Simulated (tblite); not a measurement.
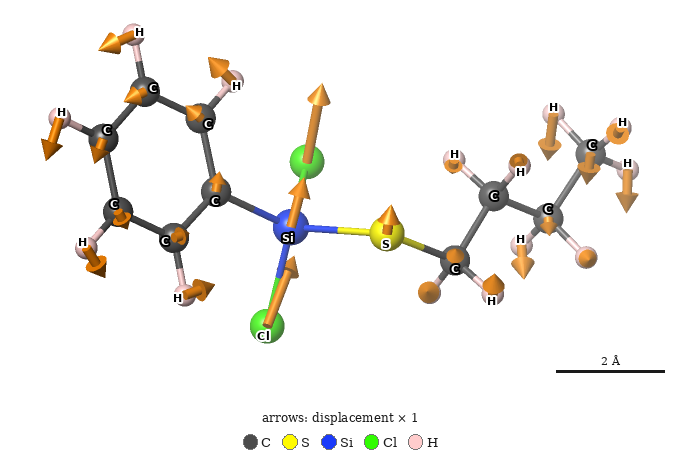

A relaxation of C$_{10}$H$_{14}$Cl$_{2}$SSi. The starting structure is drawn; orange arrows show the displacements, at their true length. The two geometries are superimposed by the best rigid fit.

Style: ball-and-stick. Shown at a tilt.

Level of theory: GFN2-xTB geometry optimisation, gas phase in tblite. 

### Atoms of which element are displaced furthest, and by how much?

Chlorine: up to 1.64 Å, against 1.04 Å for hydrogen.

### Describe the change and its energy.

Over 218 geometry steps the energy falls by 0.065 eV. A Cl atom moves most after the best rigid fit: 1.64 Å. By element the largest moves are Cl 1.64 Å, H 1.04 Å, Si 0.97 Å, C 0.65 Å, S 0.58 Å. Among the contacts that change: C–H 1.069 → 1.089 Å, C–H 1.106 → 1.092 Å, C–Si 1.872 → 1.883 Å, C–S 1.842 → 1.833 Å. Among other motions, torsion angles change about S–Si by about 30°, C–S by about 20°.

Cost: the GFN2-xTB geometry optimisation behind this (28 atoms in its input) took 5.4 s (wall time) on 2 threads of Intel Xeon Platinum 8488C, with a peak memory of 0.19 GiB. The host was shared, so the time is rough.
